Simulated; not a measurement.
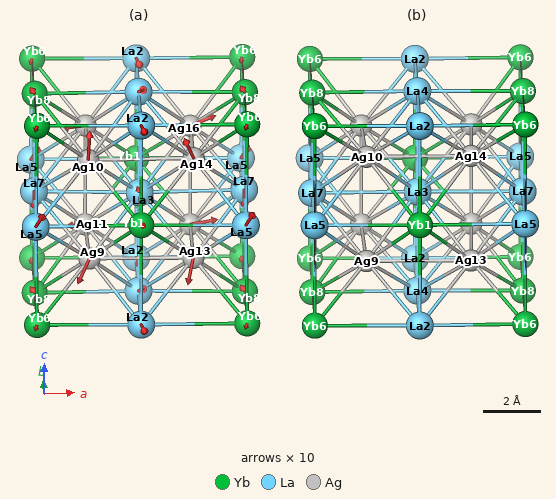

The structure of crystalline La5Yb3Ag8 (a generated structure, set up in P1) before (left) and after (right) a relaxation, at one scale. The red arrows give the displacements (the part carried along by the change of the cell is left out), magnified 10 times.

The picture is a ball-and-stick view of the cell of the calculation, seen from a free direction.

Level of theory: DFT PBEsol, scalar-relativistic, plane waves, PAW.

Input
```yaml
crystal:
  lattice:
    - [-7.3750084136, 0.0, 0.0]
    - [0.0, 7.3750084136, 0.0]
    - [0.0, 0.0, -7.3750084136]
  atoms:
    - { symbol: Yb, position: [0.4973251838, -0.0025069499, 0.5007154807], spin: 1.0 }
    - { symbol: La, position: [0.4968949619, 0.0013915931, 2.42468e-05] }
    - { symbol: La, position: [0.5014533587, 0.4977090583, 0.496516686] }
    - { symbol: La, position: [0.4959302507, 0.4987583174, 0.0018567375] }
    - { symbol: La, position: [-0.0047744412, -0.0016308893, 0.4965047208] }
    - { symbol: Yb, position: [0.0015045256, 0.0003365375, 0.002738744], spin: 1.0 }
    - { symbol: La, position: [-0.0012503318, 0.5022052864, 0.5047838523] }
    - { symbol: Yb, position: [0.0022604903, 0.50139439, -0.0049837898], spin: 1.0 }
    - { symbol: Ag, position: [0.2569976, 0.2492696971, 0.2503848716] }
    - { symbol: Ag, position: [0.2507536764, 0.2486510759, 0.7451211246] }
    - { symbol: Ag, position: [0.2470192973, 0.7505230854, 0.2531160325] }
    - { symbol: Ag, position: [0.2496331413, 0.7479607344, 0.7499912472] }
    - { symbol: Ag, position: [0.7508292378, 0.2491130933, 0.2500922582] }
    - { symbol: Ag, position: [0.7525688735, 0.2507467514, 0.7495246722] }
    - { symbol: Ag, position: [0.7477087862, 0.7507342839, 0.248922571] }
    - { symbol: Ag, position: [0.7487476703, 0.7494960764, 0.7443164537] }
basis:
  ecutwfc: 420
kpoints:
  mp_grid: { grid: [4, 4, 4] }
hamiltonian:
  xc: pbesol
scf:
  occupations: { method: gaussian, width: 0.05 }
  lower_state_search: "off"
output:
  forces: true
  stress: true
  eigenvalues: true
  populations: true
  hubbard: { sites: [{ species: Yb, l: f }] }
magnetization:
  spin_polarized: true
relax:
  adjacent_minimum: "off"
  f_tol: 0.03
  max_steps: 45
  cell: { stress_tol: 0.2 }
checkpoint:
  read: start.run
  write: ck
  compress: false
  write_wavefunctions: false
  write_every: 100000
```

Command:
```bash
dft run input.yaml --threads 8 --pin off --max-ram 14336MiB --backend cpu --events-out ev --progress --plain --runs-dir out
```

Summarise the run.

The run was cut off at its time limit before the relaxation converged, so the last structure is only a point on the way. Over 6 geometry steps the energy falls by 81.0 meV per cell of the calculation. Largest force component: 0.26 eV/Å at the start, 0.026 eV/Å at the end. The pressure goes from 0.40 to −0.11 GPa. The largest move relative to the cell is that of Ag10, 0.12 Å roughly along +c. Largest moves by element: Ag 0.12 Å, La 0.10 Å, Yb 0.04 Å. Cell: a 7.375 → 7.391 Å (+0.2 %), b unchanged at 7.375 Å, c 7.375 → 7.390 Å (+0.2 %). Volume +0.4 %. Near-neighbour distances that change, for instance: Ag9–Ag10 3.727 → 3.528 Å, La5–La7 3.716 → 3.542 Å, La5–La7 (another image) 3.660 → 3.832 Å, Ag12–Ag16 3.694 → 3.523 Å. The program noted that the starting moments weren't kept. The run took 26 min on 8 threads of Arm Neoverse V1, with other jobs on the host, peak memory 4.9 GiB.

Limits of the set-up: 4f states are treated without a Hubbard U.
